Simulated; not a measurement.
# 5-layer 1T-MgF2 (AA) in a perpendicular field, part 2 of 4

Aim: how the 5-layer 1T-MgF2 (AA) screens a field along its normal, and what the field does to its bands. A positive field points along +c.

Plane-wave DFT, LDA, built-in PAW.

So far, gap on the k-mesh (eV): step 2 (relaxation) 6.96.

### 3. Atoms held, field 0, start network

A sawtooth potential applies the field, turning back in the middle of the vacuum. With the dipole correction the typed value is the field outside the slab. The induced dipole is small, so the SCF threshold is tight.

The cell differs from the one that the last finished run ended in (c 70.444 → 36.725 Å).

File input.yaml:

```yaml
crystal:
  lattice:
    - [3.0287851106, 0.0, 0.0]
    - [-1.5143925553, 2.6230048484, 0.0]
    - [0.0, 0.0, 36.7250244442]
  atoms:
    - { symbol: F, position: [0.6666666667, 0.3333333333, 0.2450645067] }
    - { symbol: Mg, position: [0.0, 0.0, 0.2701622254] }
    - { symbol: F, position: [0.3333333333, 0.6666666667, 0.2952745188] }
    - { symbol: F, position: [0.6666666667, 0.3333333333, 0.3599280275] }
    - { symbol: Mg, position: [0.0, 0.0, 0.3850425014] }
    - { symbol: F, position: [0.3333333333, 0.6666666667, 0.4101566262] }
    - { symbol: F, position: [0.6666666667, 0.3333333333, 0.4748860956] }
    - { symbol: Mg, position: [0.0, 0.0, 0.5] }
    - { symbol: F, position: [0.3333333333, 0.6666666667, 0.5251139044] }
    - { symbol: F, position: [0.6666666667, 0.3333333333, 0.5898433738] }
    - { symbol: Mg, position: [0.0, 0.0, 0.6149574986] }
    - { symbol: F, position: [0.3333333333, 0.6666666667, 0.6400719725] }
    - { symbol: F, position: [0.6666666667, 0.3333333333, 0.7047254812] }
    - { symbol: Mg, position: [0.0, 0.0, 0.7298377746] }
    - { symbol: F, position: [0.3333333333, 0.6666666667, 0.7549354933] }
kpoints:
  mp_grid: { grid: [18, 18, 1] }
  band_path:
    path: [[0, 0, 0], [0.5, 0, 0], [0.33333333, 0.33333333, 0], [0, 0, 0]]
    npoints: 16
hamiltonian:
  xc: lda
scf:
  occupations: { method: fermi_dirac, width: 0.05 }
  convergence: { dr2_threshold: 1.0e-10 }
efield:
  axis: 3
  dipole_correction: true
  ramp_position: 0.97
  ramp_width: 0.06
  amplitude: 0
output:
  dos: { projected: true, e_range: [-6, 5] }
  bader: true
  write_potential: true
  write_density: true
  volumetric_format: npy
  elf: true
```

On the command line:

```
> dft run input.yaml --threads 4 --pin off --max-ram 12288MiB --backend cpu --events-out ev --progress --plain --runs-dir out
```

Numbers of over 12 decimals in the logs are rounded to 6 here.

What it wrote:

```text
[...]
Crystal: 15 atoms, lattice volume = 291.763 Å³
Basis set: ecut = 420 eV, 5607 PW (Γ)
Bands: 75, of which v1, the nominal top of the filled ones, is band 60 counted from 1 (59 counted from 0)
Symmetry: 6 space group operations
k-points: 37 of 324 (time reversal used)
[...]
SCF iter   1: F=—  HF=-17469.843859 eV  |F-HF|=—  |Δ(HF+E_count)|=         —  Δρ=1.53e-2  dr2=4.54e-1  ethr=1.77e-3  p=0.000 e·Å  D=3.80e-14 V/Å  ΔV_dip=-0.00 eV  dr2_dipole=5.90e-8  V_vac-E_F(+/−)=6.13/6.13 eV  ⟨swp⟩=10.2  Hψ=13895  notcnv=0  defer=36
efield: sawtooth ramp at fractional position 0.9700 (set: `efield.ramp_position`, or a place that a band, a saddle search or an elastic batch's reference lends), width 0.0600; the density the first Hamiltonian is built on has a dipole p = 0.000 e·Å; the dipole correction subtracts the counter field D = 3.80e-14 V/Å, which shifts the + side's vacuum level by -0.00 eV against the − side's; the planar-averaged density in the ramp window peaks in size at 1.6e-5 e/Å³
[...]
SCF iter   2: F=—  HF=-17469.692943 eV  |F-HF|=—  |Δ(HF+E_count)|=   1.51e-1  Δρ=4.01e-3  dr2=1.29e-2  ethr=3.78e-4  p=0.000 e·Å  D=6.84e-5 V/Å  ΔV_dip=-0.00 eV  dr2_dipole=1.63e-8  V_vac-E_F(+/−)=6.34/6.35 eV  ⟨swp⟩=2.1  Hψ=4733  notcnv=0  defer=336
[...]
SCF iter  10: F=-17469.685030 eV  HF=-17469.685030 eV  |F-HF|=4.73e-11  |Δ(HF+E_count)|=  6.91e-11  Δρ=7.50e-8  dr2=9.59e-12  ethr=1.00e-12  p=-0.000 e·Å  D=-4.73e-8 V/Å  ΔV_dip=0.00 eV  dr2_dipole=5.25e-15  V_vac-E_F(+/−)=6.27/6.27 eV  ⟨swp⟩=13.8  Hψ=11719  notcnv=0
SCF 1 converged in 10 iterations: F = -17469.685030 eV  dr2 = 9.59e-12
[...]
NSCF: frozen V_eff on 49 k-points
efield: sawtooth ramp at fractional position 0.9700 (kept from the solve that this one continues, or follows in the run), width 0.0600; the density the first Hamiltonian is built on has a dipole p = -0.000 e·Å; the dipole correction subtracts the counter field D = -4.73e-8 V/Å, which shifts the + side's vacuum level by +0.00 eV against the − side's; the planar-averaged density in the ramp window peaks in size at 1.9e-6 e/Å³
[...]
SCF converged after 10 iterations
Free energy (F): -17469.685030 eV
[...]
Internal energy: -17469.685030 eV  (E = F + TS)
E sigma→0 (E₀):  -17469.685030 eV
Fermi energy:    0.282439 eV
Dipole field:    D = 0.000000 V/Å  (p = 0.000000 e·Å, saw-weighted, corrected)
Work function:   Φ+ = 6.2650 eV   Φ− = 6.2652 eV
Levels:          The Fermi level and band energies are counted from a zero that moves with the ramp; work functions are not
[...]
--- Band table (eV; the first three rows and the last of 37) ---
  k-point 0: bands = [... 56 lower, -3.9380, -3.7996, -3.5097, -3.3077, 3.6692, 3.9162, 4.3100, 4.8201, ... 11 higher]
  k-point 1: bands = [... 56 lower, -3.9392, -3.7207, -3.4775, -3.2993, 3.7935, 4.0334, 4.4169, 4.9158, ... 11 higher]
  k-point 2: bands = [... 56 lower, -3.8147, -3.6132, -3.4242, -3.2889, 4.1453, 4.3666, 4.7229, 5.1907, ... 11 higher]
  k-point 36: bands = [... 56 lower, -3.7369, -3.7369, -3.6520, -3.6520, 9.4302, 9.5370, 9.6993, 9.8783, ... 11 higher]
--- Bader charges: 15 sites ---
  site symbol  charge [e]  shift [e]
     0      F     -0.8746     0.0032
     1     Mg      1.7491     0.0064
     2      F     -0.8745     0.0032
     3      F     -0.8745     0.0032
     4     Mg      1.7490     0.0064
     5      F     -0.8745     0.0032
     6      F     -0.8745     0.0032
     7     Mg      1.7490     0.0064
     8      F     -0.8745     0.0032
     9      F     -0.8745     0.0032
    10     Mg      1.7490     0.0064
    11      F     -0.8745     0.0032
    12      F     -0.8745     0.0032
    13     Mg      1.7491     0.0064
    14      F     -0.8746     0.0032
  estimated error of the sums over rays = 3.4e-4 e
```

It took 67 s on 4 threads of Arm Neoverse V1, shared host; peak memory 1.3 GiB; 4.4 min of CPU time.

In the SCF lines HF is the Harris–Foulkes energy and dr2 the Hartree energy of the density residual, in eV; the loop may stop once dr2 is under the threshold and the program's other checks hold. Hψ counts applications of the Hamiltonian.

This step gave:

| Quantity | Value |
| --- | --- |
| gap on the k-mesh | 6.958 eV |
| dipole along the normal | 5.38e-8 e·Å |
| gap along the path | 6.958 eV |
| smallest direct gap along the path | 6.977 eV |
| ionisation energy, upper face | 9.836 eV |
| electron affinity, upper face | 2.878 eV |
| gap, the smaller of path and mesh | 6.958 eV |

The electron's electrostatic potential energy less the Fermi level oscillates, so the rows of the table below give means over windows of 4.26 Å about each position, cut where the curve ends. Its maxima inside the range that stand out by 2 % of the span (Å: eV): 12.0: 0.524, 16.3: 0.533, 20.4: 0.533, 24.7: 0.524. Its minima: 10.0: -6.76, 14.1: -6.77, 18.4: -6.78, 22.6: -6.77, 26.7: -6.76.

Running mean over a fixed 2.8 Å (it still follows the layers) of the planar mean; the ramp of the sawtooth is left out. The electron's electrostatic potential energy less the Fermi level by z; means over each step:

```tsv
z (Å)	electron's electrostatic potential energy less the Fermi level (eV)
5.51	6.11
9.77	-2.45
14.03	-2.83
18.29	-2.83
22.55	-2.83
26.81	-2.57
31.07	6.02
```

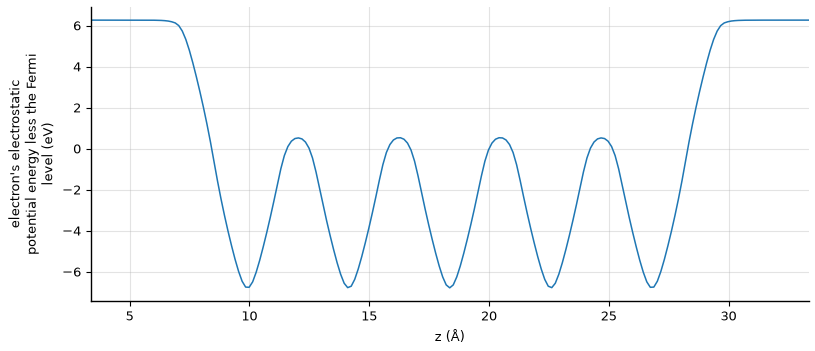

Electron's electrostatic potential energy less the Fermi level against z.

The density of states has structure finer than the step of the table below, so its rows give means over 0.5 eV, whole bins alone (the curve runs from -6 to 5 eV). Peaks (eV: height): -4.73: 25.3, -4.59: 34.5, -4.48: 44.5, -4.04: 33.3, -3.90: 33.6, -3.79: 24.5, -3.68: 19.0.

The density of states by energy, zero at the Fermi level of the run, which the smearing sets inside the gap; means over each step:

```tsv
energy (eV)	density of states (states/eV a cell)
-5.5	14.5
-5.0	14.5
-4.5	28.5
-4.0	19.7
-3.5	2.81
-3.0	0
-2.5	0
-2.0	0
-1.5	0
-1.0	0
-0.5	0
0.0	0
0.5	0
1.0	0
1.5	0
2.0	0
2.5	0
3.0	0
3.5	0.160
4.0	0.493
4.5	0.780
```

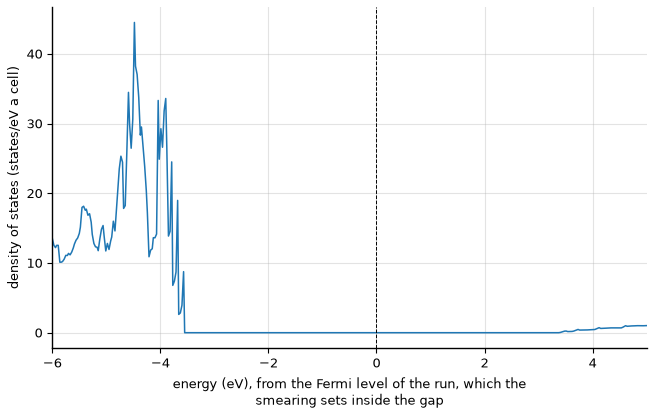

Density of states, plotted against energy.

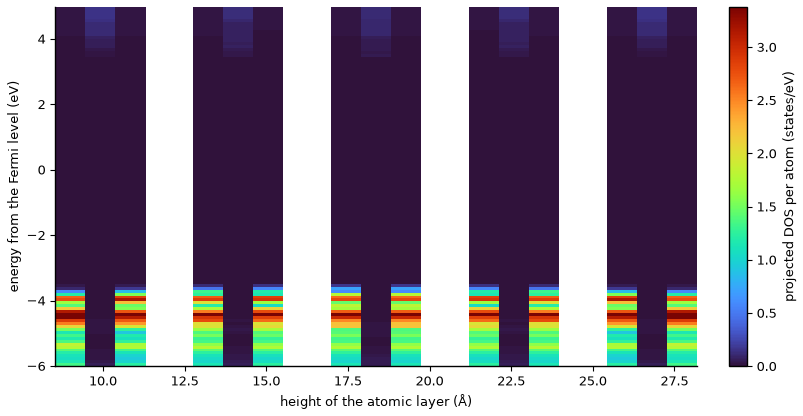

Projected DOS per atom over height of the atomic layer and energy from the Fermi level. Layers: F Mg F F Mg F F Mg F F Mg F F Mg F from below.

The electronic bands at the labelled points (eV, zero at the Fermi level of the run, which the smearing sets inside the gap):

```tsv
point	band 57	band 58	band 59	band 60	band 61	band 62	band 63	band 64
Γ	-4.22	-4.08	-3.79	-3.59	3.39	3.63	4.03	4.54
M	-4.12	-4.11	-4.03	-4.03	8.59	8.59	8.61	8.62
K	-4.02	-4.02	-3.93	-3.93	9.15	9.25	9.42	9.60
Γ	-4.22	-4.08	-3.79	-3.59	3.39	3.63	4.03	4.54
```

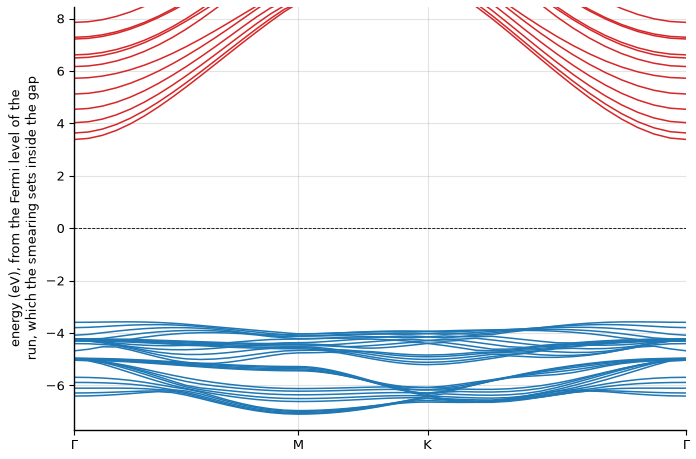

Electronic bands along the path; lines of filled and empty bands in two colours.

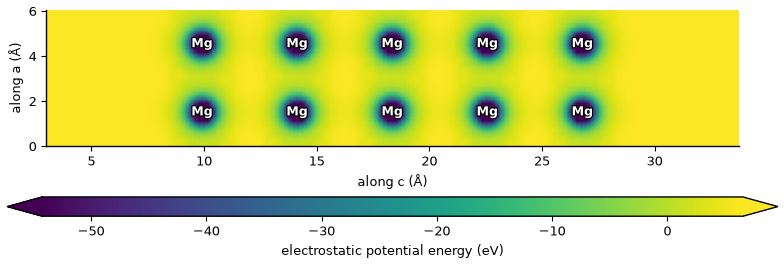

Electrostatic potential energy in the ca plane at fractional y = 0.000, with atoms of Mg within 0.2 Å of it. With pseudopotentials it is smooth inside the atoms' cores, unlike the true potential. The map starts off the cell's origin, so that atoms lie inside it. The far vacuum is left out of the map.

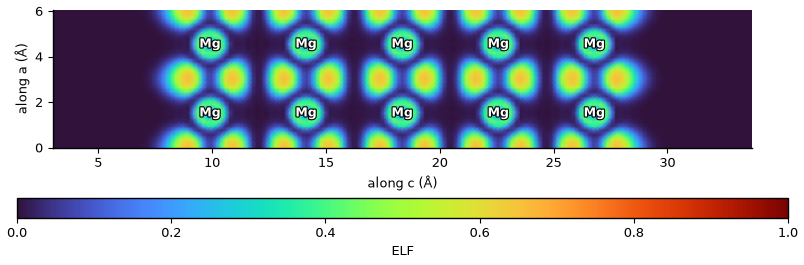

ELF in the ca plane at fractional y = 0.000, with atoms of Mg within 0.2 Å of it. It is the smooth field of the valence electrons, not physical close to the nuclei. The map starts off the cell's origin, so that atoms lie inside it. The far vacuum is left out of the map.

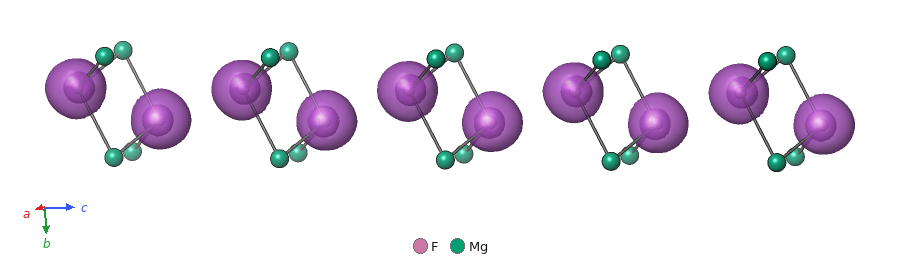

Surface of ELF = 0.76.

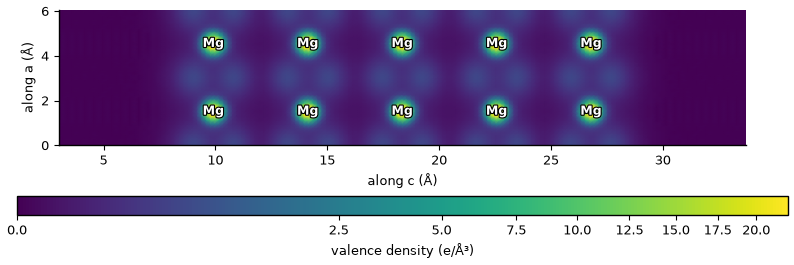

Valence density in the ca plane at fractional y = 0.000, with atoms of Mg within 0.2 Å of it. It is the smooth field of the valence electrons, not physical close to the nuclei. The map starts off the cell's origin, so that atoms lie inside it. The colour scale is stretched toward low values. The far vacuum is left out of the map.

The gap is 6.96 eV, with the valence edge 9.84 eV and the conduction edge 2.88 eV under the upper vacuum level.

### 4. Single point, field 0.05 V/Å

Changes to input.yaml since step 3:

```diff
@@ -36,6 +36,4 @@
   ramp_width: 0.06
-  amplitude: 0
+  amplitude: 0.05
 output:
-  dos: { projected: true, e_range: [-6, 5] }
-  bader: true
   write_potential: true
@@ -43,2 +41 @@
   volumetric_format: npy
-  elf: true
```

What it wrote:

```text
[...]
Crystal: 15 atoms, lattice volume = 291.763 Å³
Basis set: ecut = 420 eV, 5607 PW (Γ)
Bands: 75, of which v1, the nominal top of the filled ones, is band 60 counted from 1 (59 counted from 0)
Symmetry: 6 space group operations
k-points: 37 of 324 (time reversal used)
[...]
k-point 0: bands = [... 56 lower, -3.7487, -3.7487, -3.5147, -3.2499, 3.6093, 3.9284, 4.3196, 4.8237, ... 11 higher]
  k-point 1: bands = [... 56 lower, -3.7555, -3.7175, -3.4801, -3.2369, 3.7321, 4.0457, 4.4268, 4.9194, ... 11 higher]
  k-point 2: bands = [... 56 lower, -3.7746, -3.6143, -3.4235, -3.2149, 4.0797, 4.3789, 4.7336, 5.1943, ... 11 higher]
  k-point 36: bands = [... 56 lower, -3.7350, -3.7142, -3.5562, -3.5350, 9.3565, 9.5422, 9.7163, 9.9268, ... 11 higher]
[key lines of the parts left out:]
SCF converged after 12 iterations
Free energy (F): -17469.685585 eV
Fermi energy:    0.295925 eV
Dipole field:    D = 0.013783 V/Å  (p = 0.022223 e·Å, saw-weighted, corrected)
```

Run time: 51 s. Hardware: 4 threads; peak memory 1.2 GiB; 3.4 min of CPU time.

The dipole is 0.0222 e·Å, and the gap 6.818 eV.

### 5. Single point, field -0.05 V/Å

Changes to input.yaml since step 4:

```diff
@@ -36,3 +36,3 @@
   ramp_width: 0.06
-  amplitude: 0.05
+  amplitude: -0.05
 output:
```

What it wrote:

```text
[...]
Crystal: 15 atoms, lattice volume = 291.763 Å³
Basis set: ecut = 420 eV, 5607 PW (Γ)
Bands: 75, of which v1, the nominal top of the filled ones, is band 60 counted from 1 (59 counted from 0)
Symmetry: 6 space group operations
k-points: 37 of 324 (time reversal used)
[...]
k-point 0: bands = [... 56 lower, -3.7487, -3.7487, -3.5147, -3.2499, 3.6093, 3.9284, 4.3196, 4.8237, ... 11 higher]
  k-point 1: bands = [... 56 lower, -3.7555, -3.7175, -3.4801, -3.2369, 3.7321, 4.0457, 4.4268, 4.9194, ... 11 higher]
  k-point 2: bands = [... 56 lower, -3.7746, -3.6143, -3.4235, -3.2149, 4.0797, 4.3789, 4.7336, 5.1943, ... 11 higher]
  k-point 36: bands = [... 56 lower, -3.7350, -3.7142, -3.5562, -3.5350, 9.3565, 9.5422, 9.7163, 9.9268, ... 11 higher]
[key lines of the parts left out:]
SCF converged after 12 iterations
Free energy (F): -17469.685585 eV
Fermi energy:    0.295925 eV
Dipole field:    D = -0.013783 V/Å  (p = -0.022224 e·Å, saw-weighted, corrected)
```

Wall time 52 s (4 threads); peak memory 1.2 GiB.

The dipole is -0.0222 e·Å, and the gap 6.818 eV.

### 6. Single point, field 0.1 V/Å

Changes to input.yaml since step 5:

```diff
@@ -34,5 +34,5 @@
   dipole_correction: true
-  ramp_position: 0.97
-  ramp_width: 0.06
-  amplitude: -0.05
+  ramp_position: 0.9529
+  ramp_width: 0.0942
+  amplitude: 0.1
 output:
```

What it wrote:

```text
[...]
Crystal: 15 atoms, lattice volume = 291.763 Å³
Basis set: ecut = 420 eV, 5607 PW (Γ)
Bands: 75, of which v1, the nominal top of the filled ones, is band 60 counted from 1 (59 counted from 0)
Symmetry: 6 space group operations
k-points: 37 of 324 (time reversal used)
[...]
k-point 0: bands = [... 56 lower, -3.5290, -3.5290, -3.4933, -3.1203, 3.4730, 3.9263, 4.3428, 4.8335, ... 11 higher]
  k-point 1: bands = [... 56 lower, -3.5830, -3.5360, -3.4465, -3.1012, 3.5937, 4.0420, 4.4503, 4.9290, ... 11 higher]
  k-point 2: bands = [... 56 lower, -3.6001, -3.5561, -3.3713, -3.0658, 3.9353, 4.3704, 4.7576, 5.2032, ... 11 higher]
  k-point 36: bands = [... 56 lower, -3.6633, -3.6204, -3.3849, -3.3430, 9.2195, 9.5128, 9.7603, 10.0392, ... 11 higher]
[key lines of the parts left out:]
SCF converged after 12 iterations
Free energy (F): -17469.687252 eV
Fermi energy:    0.313383 eV
Dipole field:    D = 0.027567 V/Å  (p = 0.044448 e·Å, saw-weighted, corrected)
```

It took 52 s on 4 threads; peak memory 1.2 GiB; 3.4 min of CPU time.

The dipole is 0.0444 e·Å, and the gap 6.516 eV.

### 7. Single point, field 0.2 V/Å

Changes to input.yaml since step 6:

```diff
@@ -36,3 +36,3 @@
   ramp_width: 0.0942
-  amplitude: 0.1
+  amplitude: 0.2
 output:
```

What it wrote:

```text
[...]
Crystal: 15 atoms, lattice volume = 291.763 Å³
Basis set: ecut = 420 eV, 5607 PW (Γ)
Bands: 75, of which v1, the nominal top of the filled ones, is band 60 counted from 1 (59 counted from 0)
Symmetry: 6 space group operations
k-points: 37 of 324 (time reversal used)
[...]
k-point 0: bands = [... 56 lower, -3.3433, -3.0836, -3.0836, -2.7786, 3.1084, 3.8086, 4.3532, 4.8039, ... 11 higher]
  k-point 1: bands = [... 56 lower, -3.2894, -3.1347, -3.0908, -2.7504, 3.2251, 3.9183, 4.4558, 4.8928, ... 11 higher]
  k-point 2: bands = [... 56 lower, -3.3202, -3.1490, -3.1115, -2.6965, 3.5556, 4.2292, 4.7468, 5.1505, ... 11 higher]
  k-point 36: bands = [... 56 lower, -3.4720, -3.3841, -2.9945, -2.9108, 8.8984, 9.4011, 9.7204, 9.7475, ... 11 higher]
[key lines of the parts left out:]
SCF converged after 12 iterations
Free energy (F): -17469.693920 eV
Fermi energy:    0.333407 eV
Dipole field:    D = 0.055137 V/Å  (p = 0.088903 e·Å, saw-weighted, corrected)
```

Run time: 55 s. Hardware: 4 threads; peak memory 1.2 GiB; 3.6 min of CPU time.

The dipole is 0.0889 e·Å, and the gap 5.750 eV.

### 8. Atoms held, field 0.3 V/Å

Changes to input.yaml since step 7:

```diff
@@ -34,6 +34,8 @@
   dipole_correction: true
-  ramp_position: 0.9529
-  ramp_width: 0.0942
-  amplitude: 0.2
+  ramp_position: 0.9509
+  ramp_width: 0.0981
+  amplitude: 0.3
 output:
+  dos: { projected: true, e_range: [-6, 5] }
+  bader: true
   write_potential: true
@@ -41 +43,2 @@
   volumetric_format: npy
+  elf: true
```

What it wrote:

```text
[...]
Crystal: 15 atoms, lattice volume = 291.763 Å³
Basis set: ecut = 420 eV, 5607 PW (Γ)
Bands: 75, of which v1, the nominal top of the filled ones, is band 60 counted from 1 (59 counted from 0)
Symmetry: 6 space group operations
k-points: 37 of 324 (time reversal used)
[...]
1     Mg      1.7490     0.0064
     2      F     -0.8728     0.0032
     3      F     -0.8761     0.0032
     4     Mg      1.7490     0.0064
     5      F     -0.8728     0.0032
     6      F     -0.8761     0.0032
     7     Mg      1.7490     0.0064
[...]
11      F     -0.8728     0.0032
    12      F     -0.8762     0.0032
    13     Mg      1.7490     0.0064
    14      F     -0.8714     0.0032
  estimated error of the sums over rays = 3.4e-4 e
[key lines of the parts left out:]
SCF converged after 12 iterations
Free energy (F): -17469.705033 eV
Fermi energy:    0.334206 eV
Dipole field:    D = 0.082718 V/Å  (p = 0.133372 e·Å, saw-weighted, corrected)
```

The job ended after 75 s (4 threads; peak memory 1.3 GiB; 4.9 min of CPU time).

The dipole is 0.133 e·Å, and the gap 4.895 eV.

[end of part 2 of 4]

[Logs are printed without paths, hosts, clocks, repeated set-up lines and the standing remarks that a program may print on its own settings, such as how far it seeks lower states.]

[Hosts, paths, dates, database ids (printed as entryN), source tags and the programs' standing remarks are cut or masked in the printed files.]

[Maps of the electrostatic potential energy from the program leave out the sawtooth potential of an applied field or a dipole correction, so their vacuum need not be flat; planar profiles and work functions include it.]
